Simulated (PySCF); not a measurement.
```xyz
23
charge 0, multiplicity 1
In    1.3650   -0.1089    1.1584
C     0.7185    0.1700    3.1881
H     0.1582    1.1139    3.2560
H     1.5632    0.2047    3.8902
H     0.0507   -0.6566    3.4711
C     3.1689   -0.4538    0.0447
H     2.9042   -0.7798   -0.9715
H     3.7962   -1.2243    0.5150
H     3.7500    0.4777   -0.0239
O     0.3282    1.4325    0.0069
C    -0.6457    1.2948   -0.7913
C    -1.1079    2.5635   -1.4547
C    -1.3097    0.0919   -1.0946
C    -1.0251   -1.1790   -0.5609
C    -1.8555   -2.3523   -1.0045
O    -0.1179   -1.4534    0.2793
H    -1.9498    2.4090   -2.1407
H    -1.3974    3.2868   -0.6769
H    -0.2634    3.0082   -2.0030
H    -2.1305    0.1510   -1.8089
H    -2.6545   -2.0747   -1.7029
H    -2.2922   -2.8364   -0.1178
H    -1.1962   -3.0951   -1.4797
```

Work out the structure from the coordinates.

Formula C₇H₁₃InO₂. Coordination, clear cases only: 4 C tetrahedral; 2 O bent; 3 C trigonal planar.

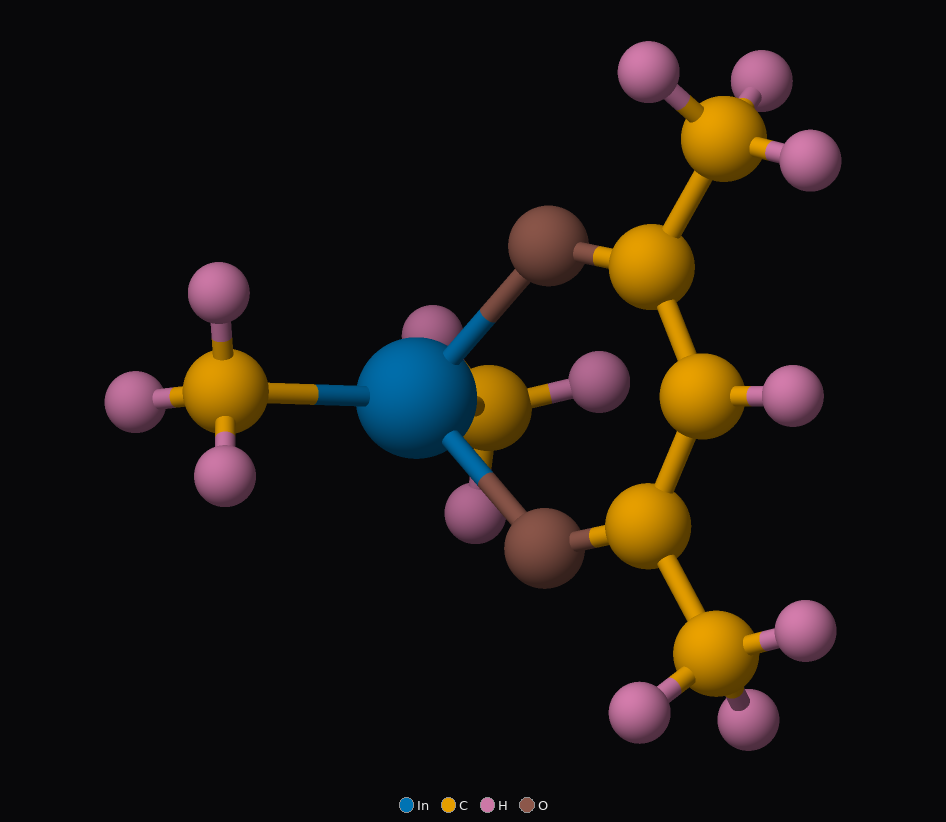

Figure drawn from computed geometries.

Cost: the TDDFT PBE0/def2-SVPD run behind this (23 atoms in its input) took 2.8 min of wall time on one thread of Arm Neoverse V1, with a peak memory of 1.5 GiB. The host was shared, so the time is rough.
